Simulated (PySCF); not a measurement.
# C17H18FN2S+: electronic excitations, NMR shifts

Wanted: electronic excitations, NMR shifts for C17H18FN2S+ (`CN(C)c1ccc2cc3c(F)cc(N(C)C)cc3[s+]c2c1`).

Computed with PySCF 2.14.0 and routines of our own; the level stands in each step. Atoms count from 0.

## 1. The starting structure

39 atoms, charge 1, multiplicity 1; geometry from: GFN2-xTB.

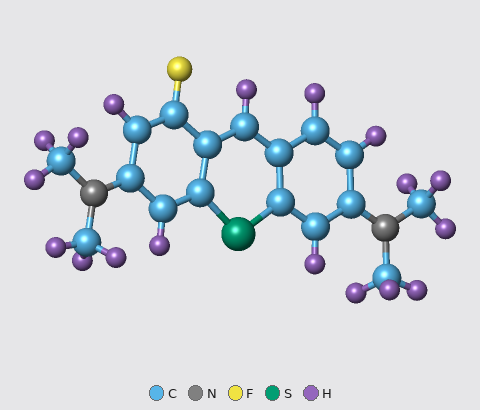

The starting geometry (carbon blue, nitrogen grey, fluorine yellow, sulfur teal, hydrogen purple).

## 2. Electronic excitations: TDA OLYP/pcseg-0

What the job is given:

```
{"job": {"kind": "uv", "basis": "pcseg-0", "grid": 1, "kgrid": 1, "vcut": 0.3, "nstates": 3, "ntriplets": 2, "tda": true, "delta": ["ip_vertical"], "pop": false, "xc": "OLYP", "scf": {"aux": "def2-universal-jkfit"}}, "charge": 1, "multiplicity": 1}
C      6.221786    -0.050723     0.299666
N      5.037361     0.183735    -0.495724
C      5.202276     0.600874    -1.868706
C      3.814631     0.017824     0.031657
C      3.650343    -0.394055     1.386942
C      2.417664    -0.563801     1.926629
C      1.228997    -0.343663     1.181773
C     -0.012823    -0.530374     1.776706
C     -1.240016    -0.345653     1.147180
C     -2.457978    -0.565022     1.848574
F     -2.372477    -0.952970     3.127395
C     -3.687677    -0.403623     1.296455
C     -3.817383     0.007639    -0.058987
N     -5.028899     0.169630    -0.611237
C     -5.165405     0.586942    -1.987078
C     -6.227068    -0.071022     0.161348
C     -2.627357     0.232920    -0.781609
C     -1.386968     0.064140    -0.205154
S      0.013231     0.374073    -1.203922
C      1.390997     0.066866    -0.168858
C      2.642229     0.239909    -0.719186
H      7.108114     0.135802    -0.299034
H      6.260817    -1.085207     0.648099
H      6.251684     0.616446     1.164026
H      4.746963     1.579454    -2.037258
H      4.752907    -0.121813    -2.553623
H      6.260089     0.675471    -2.102529
H      4.512852    -0.576747     2.003021
H      2.318307    -0.876148     2.955021
H     -0.029483    -0.844472     2.811439
H     -4.546045    -0.596004     1.915435
H     -4.700874    -0.135046    -2.662253
H     -6.218173     0.659848    -2.242340
H     -4.708219     1.566103    -2.145638
H     -6.267763    -1.105905     0.508554
H     -7.102360     0.111509    -0.454482
H     -6.276147     0.595924     1.025009
H     -2.665915     0.545329    -1.810854
H      2.702632     0.552257    -1.747883
```

With the program's defaults for keys left out, this is: TDA OLYP/pcseg-0, vertical, gas phase, core orbitals frozen in the response, virtual orbitals cut by energy.

Command:

```bash
$ OMP_NUM_THREADS=1 python large_run.py task.json out
```

The driver reads the jobs from task.json and runs them one after another.

The log of the run:

```text
final grid: 141381 points
cycle   1  E = -1262.8319354991  dE =  3.355e+00  |g| = 5.847e-01  |ddm| = 7.765e+00
cycle   2  E = -1262.6706034833  dE =  1.613e-01  |g| = 1.014e+00  |ddm| = 2.114e+00
cycle   3  E = -1262.9115945184  dE = -2.410e-01  |g| = 1.520e-01  |ddm| = 1.302e+00
cycle   4  E = -1262.9169787712  dE = -5.384e-03  |g| = 6.810e-02  |ddm| = 3.167e-01
cycle   5  E = -1262.9180005002  dE = -1.022e-03  |g| = 3.428e-02  |ddm| = 1.614e-01
cycle   6  E = -1262.9183354941  dE = -3.350e-04  |g| = 1.525e-02  |ddm| = 8.135e-02
cycle   7  E = -1262.9184077585  dE = -7.226e-05  |g| = 4.722e-03  |ddm| = 2.911e-02
cycle   8  E = -1262.9184126675  dE = -4.909e-06  |g| = 1.785e-03  |ddm| = 9.094e-03
cycle   9  E = -1262.9184124382  dE =  2.294e-07  |g| = 5.975e-04  |ddm| = 3.183e-03
cycle  10  E = -1262.9184136041  dE = -1.166e-06  |g| = 2.931e-04  |ddm| = 1.305e-03
cycle  11  E = -1262.9184151563  dE = -1.552e-06  |g| = 6.527e-05  |ddm| = 4.507e-04
converged SCF energy = -1262.9184151563
Vertical ionisation energy (delta-SCF) = 9.9914 eV   <S^2> = 0.766

Static polarisability (au): isotropic 269.621, principal 78.128 183.251 547.483

Singlet excitations
state   eV       nm        f      main configurations
  1   2.7369    453.0   0.03006   H-1->L 0.86
  2   2.8689    432.2   0.93110   H->L 0.79, H-1->L+1 0.12
  3   3.3858    366.2   0.01694   H-2->L 0.72, H->L+1 0.14

Triplet excitations (Tamm-Dancoff, eV): 1.6673 2.0685
```

It took 60 s on 1 thread of Arm Neoverse N1, shared host; peak memory 0.67 GiB.

Frontier orbitals and where they lie:

```tsv
orbital	eV	atoms
HOMO−4	-10.75	C3 12 %, C19 12 %, C8 12 %
HOMO−3	-9.90	C5 20 %, C4 15 %, C20 10 %
HOMO−2	-9.22	C11 20 %, N13 13 %, C7 11 %
HOMO−1	-8.56	S18 31 %, C16 18 %, C20 17 %
HOMO	-8.16	N1 20 %, N13 19 %, C6 10 %
LUMO	-6.35	C7 28 %, S18 8 %, N1 7 %
LUMO+1	-4.57	C17 17 %, C19 17 %, C4 12 %
LUMO+2	-4.10	C5 24 %, C20 19 %, C4 11 %
LUMO+3	-3.93	C9 24 %, C16 18 %, C12 10 %
```

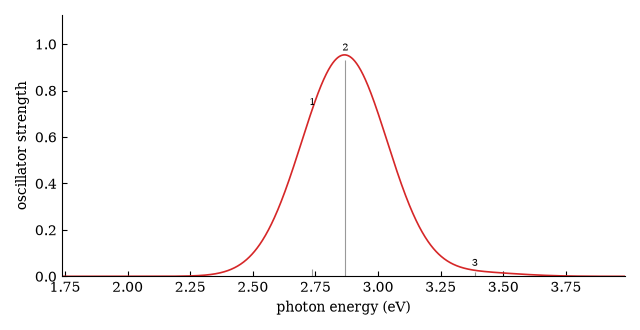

Absorption spectrum from the 3 singlet states computed; above the last one it falls off for lack of states. Lines are broadened to a width of 0.40 eV (Gaussian).

Further results of this job:

```tsv
property	computed
polarisability (Å³)	39.95
HOMO–LUMO gap (eV)	1.81
−ε(HOMO) (eV)	8.16
```

## 3. Electronic excitations: TDDFT PBE0/6-31G*

Settings changed since step 2:

```diff
@@ -1,2 +1,2 @@
-{"job": {"kind": "uv", "basis": "pcseg-0", "grid": 1, "kgrid": 1, "vcut": 0.3, "nstates": 3, "ntriplets": 2, "tda": true, "delta": ["ip_vertical"], "pop": false, "xc": "OLYP", "scf": {"aux": "def2-universal-jkfit"}}, "charge": 1, "multiplicity": 1}
+{"job": {"kind": "uv", "basis": "6-31G*", "grid": 1, "kgrid": 1, "vcut": 0.3, "nstates": 16, "ntriplets": 0, "tda": false, "delta": [], "pop": false, "xc": "PBE0", "scf": {"max_cycle": 2}}, "charge": 1, "multiplicity": 1}
 C      6.221786    -0.050723     0.299666
```

Method: TDDFT PBE0/6-31G*, vertical, gas phase, core orbitals frozen in the response, virtual orbitals cut by energy.

The log of the run:

```text
final grid: 141381 points
cycle   1  E = -1264.7324366729  dE =  4.404e+00  |g| = 6.228e-01  |ddm| = 6.719e+00
cycle   2  E = -1264.6869815395  dE =  4.546e-02  |g| = 8.042e-01  |ddm| = 1.461e+00
SCF not converged, last energy = -1264.6869815395
```

Wall time 17 s (1 thread of Arm Neoverse N1, shared host); peak memory 0.61 GiB.

Diagnosis: The cap of 2 cycles ended the SCF at a gradient of 8.0e-01. Cure: raise the cap. Numbers printed on the way are no properties of the molecule.

## 4. NMR shifts: GIAO KT3/3-21G

Settings changed since step 3:

```diff
@@ -1,2 +1,2 @@
-{"job": {"kind": "uv", "basis": "6-31G*", "grid": 1, "kgrid": 1, "vcut": 0.3, "nstates": 16, "ntriplets": 0, "tda": false, "delta": [], "pop": false, "xc": "PBE0", "scf": {"max_cycle": 2}}, "charge": 1, "multiplicity": 1}
+{"job": {"kind": "nmr", "basis": "3-21G", "pop": false, "xc": "KT3", "scf": {"guess": "random", "max_cycle": 52}}, "charge": 1, "multiplicity": 1}
 C      6.221786    -0.050723     0.299666
```

With the program's defaults for keys left out, this is: GIAO KT3/3-21G NMR shielding, non-relativistic, gas phase.

The log of the run:

```text
start from random orthonormal orbitals
final grid: 298599 points
cycle   1  E = -1096.6276246508  dE = -4.879e+02  |g| = 1.679e+01  |ddm| = 8.261e+02
cycle   2  E = -580.4264246714  dE =  5.162e+02  |g| = 1.539e+01  |ddm| = 1.960e+02
cycle   3  E = -882.3388419850  dE = -3.019e+02  |g| = 2.065e+01  |ddm| = 2.297e+02
cycle   4  E = -1087.7988584742  dE = -2.055e+02  |g| = 1.402e+01  |ddm| = 1.238e+02
cycle   5  E = -1185.2226008111  dE = -9.742e+01  |g| = 9.867e+00  |ddm| = 9.953e+01
cycle   6  E = -1181.8423010632  dE =  3.380e+00  |g| = 1.314e+01  |ddm| = 4.726e+01
cycle   7  E = -1138.6623490020  dE =  4.318e+01  |g| = 1.236e+01  |ddm| = 5.740e+01
cycle   8  E = -1221.9553505002  dE = -8.329e+01  |g| = 8.951e+00  |ddm| = 5.968e+01
cycle   9  E = -1234.7745803283  dE = -1.282e+01  |g| = 8.129e+00  |ddm| = 4.422e+01
cycle  10  E = -1274.7109721486  dE = -3.994e+01  |g| = 1.429e+00  |ddm| = 2.444e+01
cycle  11  E = -1253.6357420742  dE =  2.108e+01  |g| = 5.810e+00  |ddm| = 2.128e+01
cycle  12  E = -1275.2327945526  dE = -2.160e+01  |g| = 1.105e+00  |ddm| = 2.071e+01
cycle  13  E = -1275.4234330044  dE = -1.906e-01  |g| = 7.777e-01  |ddm| = 2.501e+00
cycle  14  E = -1275.5858895576  dE = -1.625e-01  |g| = 2.547e-01  |ddm| = 1.348e+00
cycle  15  E = -1275.6085521151  dE = -2.266e-02  |g| = 1.374e-01  |ddm| = 5.484e-01
cycle  16  E = -1275.6119467593  dE = -3.395e-03  |g| = 8.679e-02  |ddm| = 3.181e-01
cycle  17  E = -1275.6143690727  dE = -2.422e-03  |g| = 2.048e-02  |ddm| = 1.424e-01
cycle  18  E = -1275.6144033786  dE = -3.431e-05  |g| = 1.641e-02  |ddm| = 4.871e-02
cycle  19  E = -1275.6144950211  dE = -9.164e-05  |g| = 3.316e-03  |ddm| = 2.577e-02
cycle  20  E = -1275.6144982638  dE = -3.243e-06  |g| = 1.324e-03  |ddm| = 6.456e-03
cycle  21  E = -1275.6144984670  dE = -2.032e-07  |g| = 6.449e-04  |ddm| = 2.364e-03
cycle  22  E = -1275.6144981042  dE =  3.627e-07  |g| = 2.924e-04  |ddm| = 1.037e-03
cycle  23  E = -1275.6144972311  dE =  8.731e-07  |g| = 1.619e-04  |ddm| = 4.933e-04
cycle  24  E = -1275.6144979259  dE = -6.947e-07  |g| = 7.280e-05  |ddm| = 3.658e-04
converged SCF energy = -1275.6144979259

GIAO shielding tensors (ppm)
atom      isotropic    diamagn.    paramagn.     s11        s22        s33       span
  0 C      165.839     239.448     -73.609    140.917    153.222    203.379     62.462
  1 N      186.541     333.304    -146.763    130.144    213.671    215.809     85.665
  2 C      166.138     246.618     -80.480    141.424    153.505    203.485     62.062
  3 C       84.376     254.781    -170.405     40.712     49.977    162.440    121.728
  4 C      109.076     253.780    -144.704     38.795    101.138    187.296    148.501
  5 C       92.652     252.836    -160.184     17.588     86.192    174.176    156.588
  6 C      108.014     248.622    -140.608     57.981     67.879    198.182    140.201
  7 C       91.808     248.931    -157.123     27.374     68.565    179.486    152.111
  8 C      112.175     248.783    -136.608     62.192     85.667    188.665    126.473
  9 C       64.740     244.859    -180.119      8.476     74.260    111.484    103.007
 10 F      286.933     467.994    -181.061    196.266    270.017    394.516    198.249
 11 C      119.923     255.633    -135.711     62.517    116.569    180.683    118.166
 12 C       83.899     255.239    -171.340     41.715     50.315    159.668    117.953
 13 N      187.274     333.230    -145.955    130.176    215.213    216.434     86.257
 14 C      166.209     246.490     -80.281    141.744    152.977    203.907     62.163
 15 C      165.754     239.304     -73.550    140.341    153.287    203.633     63.292
 16 C      119.184     250.697    -131.513     61.287    116.869    179.397    118.110
 17 C       88.654     259.441    -170.787     34.706     62.376    168.881    134.175
 18 S      496.801    1057.771    -560.970    373.706    515.515    601.183    227.476
 19 C       87.364     259.779    -172.415     31.140     62.020    168.931    137.791
 20 C      116.255     251.113    -134.858     56.524    113.004    179.238    122.714
 21 H       29.748      32.909      -3.161     24.174     28.986     36.083     11.909
 22 H       29.382      26.937       2.445     24.518     27.374     36.253     11.735
 23 H       29.383      26.941       2.442     24.520     27.379     36.252     11.731
 24 H       29.444      28.434       1.010     24.589     27.842     35.901     11.312
 25 H       29.443      28.419       1.024     24.580     27.856     35.894     11.315
 26 H       29.720      36.307      -6.587     24.054     29.095     36.010     11.956
 27 H       26.544      33.546      -7.002     20.985     27.827     30.821      9.837
 28 H       25.965      31.520      -5.555     21.424     27.381     29.089      7.665
 29 H       25.603      33.720      -8.118     19.320     26.559     30.928     11.608
 30 H       27.098      34.065      -6.967     21.370     28.254     31.670     10.301
 31 H       29.453      28.331       1.122     24.571     27.816     35.973     11.402
 32 H       29.729      36.179      -6.451     24.066     29.021     36.099     12.033
 33 H       29.454      28.333       1.120     24.569     27.821     35.971     11.402
 34 H       29.444      26.762       2.682     24.572     27.543     36.218     11.647
 35 H       29.761      32.779      -3.018     24.178     28.942     36.163     11.985
 36 H       29.445      26.769       2.676     24.574     27.539     36.221     11.647
 37 H       27.047      33.542      -6.495     20.075     27.580     33.486     13.411
 38 H       26.880      33.634      -6.754     19.927     27.098     33.614     13.687
```

Run time: 50 s. Hardware: 1 thread of Arm Neoverse N1, shared host; peak memory 0.66 GiB.

Despite a poor start guess, the SCF converged in 24 cycles.

The references, computed at this level on geometries of the same kind, shield at (ppm): ¹H TMS 33.40, ¹³C TMS 206.3, ¹⁹F CFCl3 161.1, ¹⁵N NH3 262.5. Their shielding less the atom's gives the shift. The references are single molecules in the gas phase, so shifts against H2O, NH3 or PH3 are not on the usual liquid scales. Atoms listed in one row are averaged.

```tsv
atoms	environment	σ (ppm)	δ (ppm)
C9	aromatic carbon bearing fluorine	64.7	141.5
C12	aromatic carbon bearing nitrogen	83.9	122.4
C3	aromatic carbon bearing nitrogen	84.4	121.9
C19	ring-fusion aromatic carbon	87.4	118.9
C17	ring-fusion aromatic carbon	88.7	117.6
C7	aromatic CH	91.8	114.5
C5	aromatic CH	92.7	113.6
C6	ring-fusion aromatic carbon	108.0	98.3
C4	aromatic CH	109.1	97.2
C8	ring-fusion aromatic carbon	112.2	94.1
C20	aromatic CH	116.3	90.0
C16	aromatic CH	119.2	87.1
C11	aromatic CH	119.9	86.3
C14, C15	methyl carbon bonded to N	166.0	40.3
C0, C2	methyl carbon bonded to N	166.0	40.3
H29	hydrogen on an aromatic CH	25.60	7.80
H28	hydrogen on an aromatic CH	25.96	7.44
H27	hydrogen on an aromatic CH	26.54	6.86
H38	hydrogen on an aromatic CH	26.88	6.52
H37	hydrogen on an aromatic CH	27.05	6.35
H30	hydrogen on an aromatic CH	27.10	6.30
H21, H22, H23, H24, H25, H26	hydrogen on a methyl carbon bonded to N	29.52	3.88
H31, H32, H33, H34, H35, H36	hydrogen on a methyl carbon bonded to N	29.55	3.85
N1	aniline-type nitrogen	186.5	76.0
N13	aniline-type nitrogen	187.3	75.3
F10	aryl fluorine	286.9	-125.9
S18	aromatic ring sulfur	497	–
```

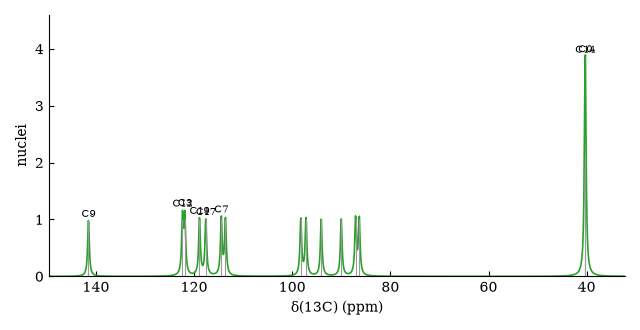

¹³C lines at the computed shifts, without couplings. Lines are broadened to a width of 0.40 ppm (Lorentzian).

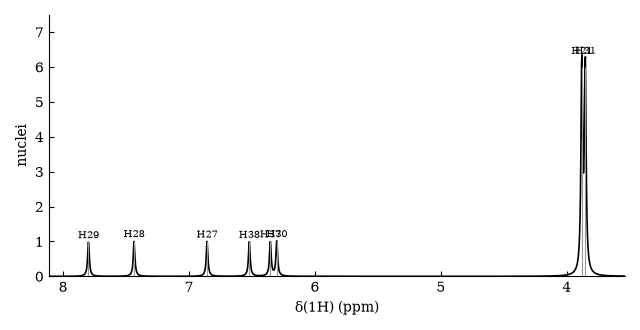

¹H lines at the computed shifts, without couplings. Lines are broadened to a width of 0.02 ppm (Lorentzian).

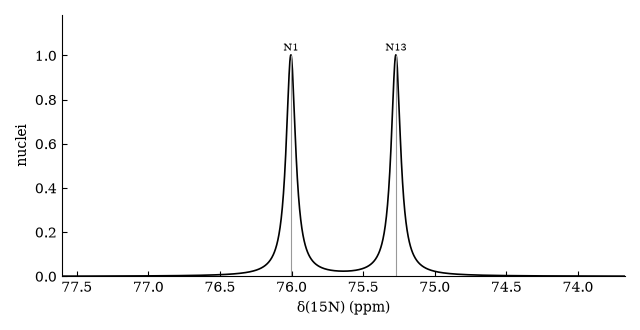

¹⁵N lines at the computed shifts, without couplings. Lines are broadened to a width of 0.08 ppm (Lorentzian).

Ring of atoms C3, C4, C5, C6, C19, C20: NICS(0) -5.9, NICS(1) -8.2, NICS(1)zz -14.0 ppm.

Ring of atoms C6, C7, C8, C17, S18, C19: NICS(0) -3.5, NICS(1) -4.7, NICS(1)zz -3.2 ppm.

Ring of atoms C8, C9, C11, C12, C16, C17: NICS(0) -6.9, NICS(1) -8.0, NICS(1)zz -12.7 ppm.

## 5. NMR shifts: GIAO B97-2/STO-3G

Settings changed since step 4:

```diff
@@ -1,2 +1,2 @@
-{"job": {"kind": "nmr", "basis": "3-21G", "pop": false, "xc": "KT3", "scf": {"guess": "random", "max_cycle": 52}}, "charge": 1, "multiplicity": 1}
+{"job": {"kind": "nmr", "basis": "STO-3G", "pop": false, "xc": "B97-2", "scf": {"aux": "def2-universal-jfit", "max_cycle": 50}}, "charge": 1, "multiplicity": 1}
 C      6.221786    -0.050723     0.299666
```

With the program's defaults for keys left out, this is: GIAO B97-2/STO-3G NMR shielding, non-relativistic, gas phase.

The log of the run:

```text
final grid: 298599 points
cycle   1  E = -1250.2470534137  dE =  4.512e+00  |g| = 4.607e-01  |ddm| = 8.928e+00
cycle   2  E = -1250.2053042656  dE =  4.175e-02  |g| = 6.253e-01  |ddm| = 1.451e+00
cycle   3  E = -1250.3209910558  dE = -1.157e-01  |g| = 7.581e-02  |ddm| = 8.356e-01
cycle   4  E = -1250.3222788607  dE = -1.288e-03  |g| = 4.298e-02  |ddm| = 1.730e-01
cycle   5  E = -1250.3228802707  dE = -6.014e-04  |g| = 1.263e-02  |ddm| = 8.498e-02
cycle   6  E = -1250.3229442982  dE = -6.403e-05  |g| = 3.725e-03  |ddm| = 2.779e-02
cycle   7  E = -1250.3229476502  dE = -3.352e-06  |g| = 1.222e-03  |ddm| = 6.935e-03
cycle   8  E = -1250.3229464538  dE =  1.196e-06  |g| = 3.688e-04  |ddm| = 2.649e-03
cycle   9  E = -1250.3229479645  dE = -1.511e-06  |g| = 1.456e-04  |ddm| = 7.786e-04
cycle  10  E = -1250.3229465952  dE =  1.369e-06  |g| = 4.180e-05  |ddm| = 2.764e-04
converged SCF energy = -1250.3229465952

GIAO shielding tensors (ppm)
atom      isotropic    diamagn.    paramagn.     s11        s22        s33       span
  0 C      191.782     232.872     -41.090    166.722    180.320    228.306     61.584
  1 N      246.206     311.519     -65.313    204.789    255.459    278.370     73.581
  2 C      191.961     240.515     -48.554    167.046    180.705    228.132     61.085
  3 C      117.208     264.135    -146.928     74.842     82.285    194.496    119.654
  4 C      134.774     256.290    -121.516     64.241    124.469    215.612    151.371
  5 C      119.359     256.577    -137.218     45.386    106.059    206.631    161.245
  6 C      136.886     259.609    -122.722     84.762     98.465    227.431    142.669
  7 C      119.093     257.801    -138.709     54.460     93.105    209.713    155.253
  8 C      140.096     260.655    -120.560     85.372    110.642    224.273    138.901
  9 C      104.004     261.699    -157.695     60.613     90.350    161.049    100.436
 10 F      279.839     454.081    -174.242    160.857    189.536    489.124    328.268
 11 C      143.766     256.934    -113.168     79.435    136.447    215.416    135.981
 12 C      116.485     263.591    -147.106     77.043     79.876    192.536    115.493
 13 N      247.399     311.465     -64.066    206.789    255.777    279.630     72.841
 14 C      192.141     240.414     -48.273    167.418    180.641    228.363     60.945
 15 C      191.716     232.819     -41.103    166.464    180.334    228.351     61.887
 16 C      144.753     263.269    -118.516     85.563    138.410    210.286    124.723
 17 C      110.035     264.181    -154.146     52.611     71.533    205.960    153.349
 18 S      542.870    1050.898    -508.029    440.172    453.951    734.487    294.315
 19 C      109.108     263.990    -154.882     52.477     67.969    206.878    154.401
 20 C      142.210     263.328    -121.118     81.491    134.701    210.437    128.945
 21 H       30.214      24.696       5.518     23.522     29.202     37.917     14.395
 22 H       29.750      26.099       3.651     24.210     28.153     36.889     12.679
 23 H       29.752      26.084       3.668     24.211     28.157     36.887     12.677
 24 H       29.784      30.739      -0.955     24.183     28.614     36.557     12.374
 25 H       29.784      30.765      -0.982     24.172     28.627     36.551     12.379
 26 H       30.188      27.964       2.224     23.426     29.211     37.926     14.501
 27 H       25.956      34.386      -8.430     19.168     27.032     31.669     12.502
 28 H       24.942      33.514      -8.572     18.999     26.492     29.335     10.336
 29 H       24.388      35.942     -11.554     16.761     25.477     30.926     14.164
 30 H       26.374      34.310      -7.935     19.159     27.616     32.348     13.189
 31 H       29.832      30.701      -0.868     24.231     28.636     36.631     12.400
 32 H       30.232      27.876       2.356     23.482     29.215     37.999     14.517
 33 H       29.832      30.684      -0.852     24.227     28.641     36.629     12.402
 34 H       29.809      26.022       3.787     24.228     28.330     36.870     12.642
 35 H       30.241      24.625       5.616     23.533     29.184     38.007     14.474
 36 H       29.810      26.003       3.807     24.230     28.326     36.872     12.642
 37 H       26.619      41.460     -14.841     18.234     27.437     34.186     15.952
 38 H       26.392      41.465     -15.072     17.993     27.012     34.172     16.179
```

Run time: 27 s. Hardware: 1 thread of Arm Neoverse N1, shared host; peak memory 0.71 GiB.

It converged, yet the result is unsound: the fitting basis def2-universal-jfit is not made for Coulomb and exchange fitting here; the basis STO-3G is minimal.

## 6. What came out

```
                                quantity                                                                                                   value
           lowest singlet (OLYP/pcseg-0)                                                                             2.74 eV (453 nm), f = 0.030
brightest single state of those computed                                                                             state 2, 2.87 eV, f = 0.931
                          lowest triplet                                                                                                 1.67 eV
      ¹³C shifts against TMS (KT3/3-21G)  141.5, 122.4, 121.9, 118.9, 117.6, 114.5, 113.6, 98.3, 97.2, 94.1, 90.0, 87.1, 86.3, 40.3 ppm and more
       ¹H shifts against TMS (KT3/3-21G)                                                      7.80, 7.44, 6.86, 6.52, 6.35, 6.30, 3.88, 3.85 ppm
      ¹⁵N shifts against NH3 (KT3/3-21G)                                                                                          76.0, 75.3 ppm
    ¹⁹F shifts against CFCl3 (KT3/3-21G)                                                                                              -125.9 ppm
             shieldings of S (KT3/3-21G)                                                                                           S18 496.8 ppm
                                    runs                                                                      1 failed, 1 ended on unsound input
```

What this shows: The first singlet state (HOMO−1→LUMO 0.86) lies at 2.74 eV and is weak; of the 3 states computed, the strongest absorption comes from state 2 at 2.87 eV. State 1 absorbs in the visible (453 nm). The lowest triplet lies 1.07 eV below the lowest singlet. At KT3/3-21G: The widest tensor belongs to S18: span 227 ppm, with a paramagnetic part of -561 ppm.
